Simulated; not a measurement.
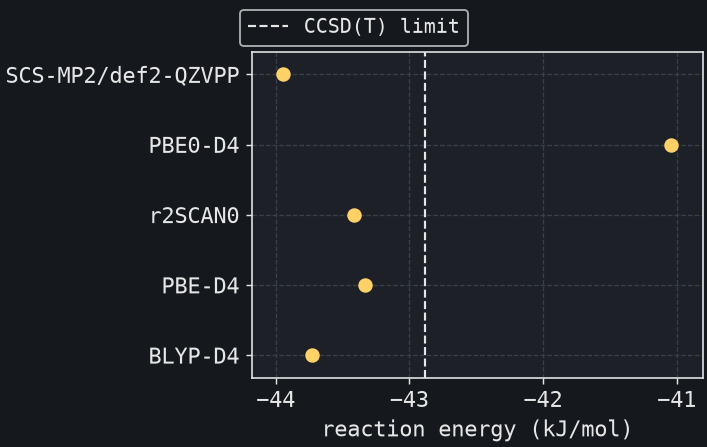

Electronic reaction energy of C₄H₁₀Si (CC[Si]CC) [singlet] + BNH₄S₂ (NB(S)S) → C₂H₇NSi (CC[Si]N) [singlet] + C₂H₇BS₂ (CCB(S)S) (SMILES in brackets) at several levels (functionals in def2-TZVPP unless a basis is named), isolated molecules at PBE0-D4 triple-zeta geometries, minima by their frequencies, no zero-point or thermal terms. The line is frozen-core CCSD(T) at the basis limit (MP2 extrapolated from triple and quadruple zeta, plus CCSD(T) less MP2 in a smaller set). No dispersion term is added to r2SCAN0. The distance of SCS-MP2/def2-QZVPP to the limit includes basis error.

### Which level comes closest to the line (CCSD(T) limit), and which misses most?

Closest PBE-D4 (−43.3 kJ/mol), against −42.9 kJ/mol; farthest PBE0-D4 (−41.0 kJ/mol).

### Give the values.

```tsv
level	kJ/mol	less CCSD(T) limit
SCS-MP2/def2-QZVPP	−43.9	−1.1
PBE0-D4	−41.0	1.8
r2SCAN0	−43.4	−0.5
PBE-D4	−43.3	−0.4
BLYP-D4	−43.7	−0.8
CCSD(T) limit	−42.9	0.0
```

Caveats: one conformer of each flexible molecule.
